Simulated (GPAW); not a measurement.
# Screening of a field by 2H-WSeTe monolayer, part 2 of 2

Aim: the dipole that a field along the normal induces in 2H-WSeTe monolayer.

GPAW 26.7.0; GPAW, PAW setups; layer in a repeated cell with vacuum, relaxation of atoms and in-plane cell (the session's first sound run).

So far. Step 8 (Field on): The dipole is now -0.00490 e Å, against -0.039 in the run without a field. Step 9 (In a field): The dipole is now 0.0286 e Å, against -0.039 in the run without a field.

**10. Field on**

Level of this step: GPAW, PAW setups; slab in vacuum (GPAW).

Contents of run.py:

```python
import json
import numpy as np
from ase import Atoms
from gpaw import GPAW, PW
from gpaw.external import ConstantElectricField

slab = Atoms(
    ['Te', 'W', 'Se'],
    positions=[
        [0.00000, 1.98181, 9.00000],
        [0.00000, 0.00000, 10.86944],
        [0.00000, 1.98181, 12.49548]],
    cell=[[3.43259, -0.0, 0.0], [-1.7163, 2.97272, 0.0], [0.0, 0.0, 21.4955]],
    pbc=[True, True, False])

slab.calc = GPAW(mode=PW(400), xc='PBE', kpts={'size': (9, 9, 1), 'gamma': True},
                 occupations={'name': 'fermi-dirac', 'width': 0.05}, nbands='160%',
                 convergence={'density': 1e-05}, maxiter=200,
                 poissonsolver={'dipolelayer': 'xy'},
                 external=ConstantElectricField(0.3, [0, 0, 1]),
                 symmetry={'tolerance': 1e-3}, txt='slab.txt')
result = {}
energy = slab.get_potential_energy()
fermi = slab.calc.get_fermi_level()
v = slab.calc.get_electrostatic_potential().mean((0, 1)) - fermi
n = slab.calc.get_pseudo_density().mean((0, 1))
L = slab.cell[2, 2]
z = np.arange(len(v)) * L / len(v)
low, high = slab.positions[:, 2].min(), slab.positions[:, 2].max()
below, above = np.interp([low - 6.8, high + 6.8], z, v)
slopes = [np.interp(x, z, np.gradient(v, z)) for x in (low - 6.8, high + 6.8)]
eps = np.array([[slab.calc.get_eigenvalues(k, s) for k in range(len(slab.calc.get_ibz_k_points()))]
                for s in range(slab.calc.get_number_of_spins())]) - fermi
top, bottom = eps[eps < 0].max(), eps[eps > 0].min()
dipole = slab.get_dipole_moment()[2]
print(f'energy {energy:.4f} eV, Fermi level {fermi:.4f} eV, dipole {dipole:.5f} e A')
print(f'potential 6.8 A off the faces, from the Fermi level: lower {below:.4f} eV, upper {above:.4f} eV')
print(f'slope of the potential there: lower {slopes[0]:.5f}, upper {slopes[1]:.5f} eV/A')
print(f'nearest levels on the mesh: {top:.4f} and {bottom:.4f} eV')
print('magnetic moment', round(slab.get_magnetic_moment(), 3))
result.update(energy=energy, fermi=fermi, dipole=dipole, below=below, above=above, slopes=slopes, edges=[top, bottom],
              z=z.tolist(), v=v.tolist(), n=n.tolist(), positions=slab.positions.tolist(),
              forces=slab.get_forces(apply_constraint=False).tolist(), moments=slab.get_magnetic_moments().tolist())
json.dump(result, open('result.json', 'w'))
```

On the command line:

```bash
$ OMP_NUM_THREADS=1 OPENBLAS_NUM_THREADS=1 python run.py
```

The program printed:

```text
energy -19.1258 eV, Fermi level -0.1828 eV, dipole 0.06211 e A
potential 6.8 A off the faces, from the Fermi level: lower 4.8606 eV, upper 3.7592 eV
slope of the potential there: lower 0.00003, upper -0.00004 eV/A
nearest levels on the mesh: -0.6798 and 0.6830 eV
magnetic moment 0.0
```

It took 2.1 min on 1 thread of Arm Neoverse N1, shared host; peak memory 0.27 GiB.

The electrostatic potential energy of an electron (without an applied field's), less the Fermi level, planar mean by z:

| z (Å) | electrostatic potential energy of an electron (without an applied field's), less the Fermi level, planar mean (eV) |
| --- | --- |
| 0 | 4.31 |
| 2 | 4.86 |
| 4 | 4.86 |
| 6 | 4.84 |
| 8 | 0.486 |
| 10 | -5.03 |
| 12 | -8.90 |
| 14 | 3.24 |
| 16 | 3.76 |
| 18 | 3.76 |
| 20 | 3.76 |

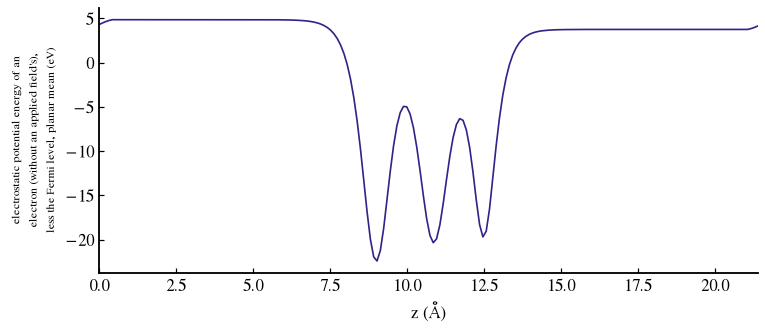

Electrostatic potential energy of an electron (without an applied field's), less the Fermi level, planar mean against z.

The dipole is now 0.0621 e Å, against -0.039 in the run without a field.

**11. The series**

The members are put on one axis.

This step: induced dipole against applied field (GPAW 26.7.0).

Table of dipole along the normal by field:

| field (V/Å) | dipole along the normal (e·Å) |
| --- | --- |
| -0.200 | -0.105 |
| -0.100 | -0.0718 |
| -0.050 | -0.0551 |
| 0.000 | -0.0386 |
| 0.050 | -0.0216 |
| 0.100 | -0.00490 |
| 0.200 | 0.0286 |
| 0.300 | 0.0621 |

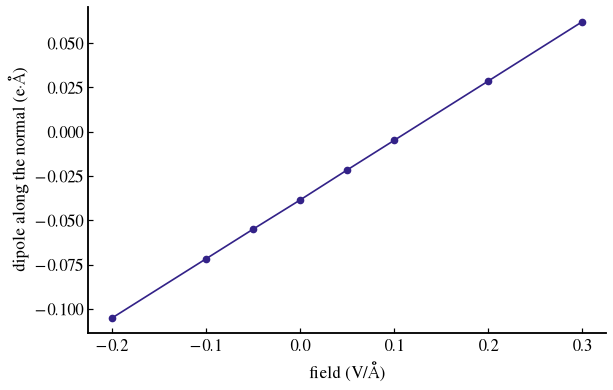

Dipole along the normal against field.

**12. A changed run**

One more run, with changed settings.

This step: GPAW, PAW setups; slab in vacuum (GPAW 26.7.0).

run.py: that of step 10 with these lines changed.

```diff
@@ -4,3 +4,2 @@
 from gpaw import GPAW, PW
-from gpaw.external import ConstantElectricField
 
@@ -15,7 +14,6 @@
 
-slab.calc = GPAW(mode=PW(400), xc='PBE', kpts={'size': (9, 9, 1), 'gamma': True},
+slab.calc = GPAW(mode=PW(400), xc='pbe96', kpts={'size': (9, 9, 1), 'gamma': True},
                  occupations={'name': 'fermi-dirac', 'width': 0.05}, nbands='160%',
-                 convergence={'density': 1e-05}, maxiter=200,
+                 convergence={'density': 1e-05}, maxiter=50,
                  poissonsolver={'dipolelayer': 'xy'},
-                 external=ConstantElectricField(0.3, [0, 0, 1]),
                  symmetry={'tolerance': 1e-3}, txt='slab.txt')
```

The program printed:

```text
NameError: Unknown functional: pbe96.
```

Wall time 1.1 s (1 thread); peak memory 0.1 GiB.

The input was rejected at the start.

The program's message: “NameError: Unknown functional: pbe96.”

The change that led to it: xc = "pbe96".

**13. Results**

```
work function, upper and lower face (Fermi level placed in the gap by the smearing) : 4.603 and 3.923 eV
ionisation energy from the upper face (highest filled level on the mesh)            : 5.28 eV
electron affinity from the upper face (lowest empty Kohn-Sham level on the mesh)    : 3.92 eV
dipole along the normal                                                             : -0.0386 e Å
induced dipole per field                                                            : 0.335 e Å per V/Å
out-of-plane polarisability per area, α/(ε0 A)                                      : 5.93 Å
```

What this shows: The field induces 0.335 e Å per V/Å, a polarisable thickness α/(ε0 A) of 5.93 Å beside 3.50 Å between the outermost nuclei. A perfect conductor would give the distance between its two image planes; a dielectric of thickness t gives t(1 - 1/ε). The two faces differ by 0.68 eV, the step that the slab's dipole makes (e p/(ε0 A) gives 0.68 eV), so the dipole layer is needed. The levels nearest the Fermi level on the mesh lie 1.36 eV apart, so the slab is gapped there: the smearing puts the Fermi level inside the gap, and from either face the ionisation energy is the work function plus 0.68 eV. Both are Kohn-Sham levels on the mesh, and semilocal gaps are too small, so the affinity tends to come out too large and the ionisation energy too small. The induced dipole is linear in the field over this range. With elements this heavy, spin-orbit coupling can move band edges by tenths of an eV. The relaxation of atoms and cell ran in a fully periodic cell without the dipole layer, so the atoms of this polar layer felt a small spurious field. The layer's cell and atoms come from the relaxation; spin-orbit coupling and temperature are left out.

[Logs are printed without paths, hosts, clocks, repeated set-up lines and the standing remarks that a program may print on its own settings, such as how far it seeks lower states.]

[Hosts, paths, dates, database ids (printed as entryN), source tags and the programs' standing remarks are cut or masked in the printed files.]
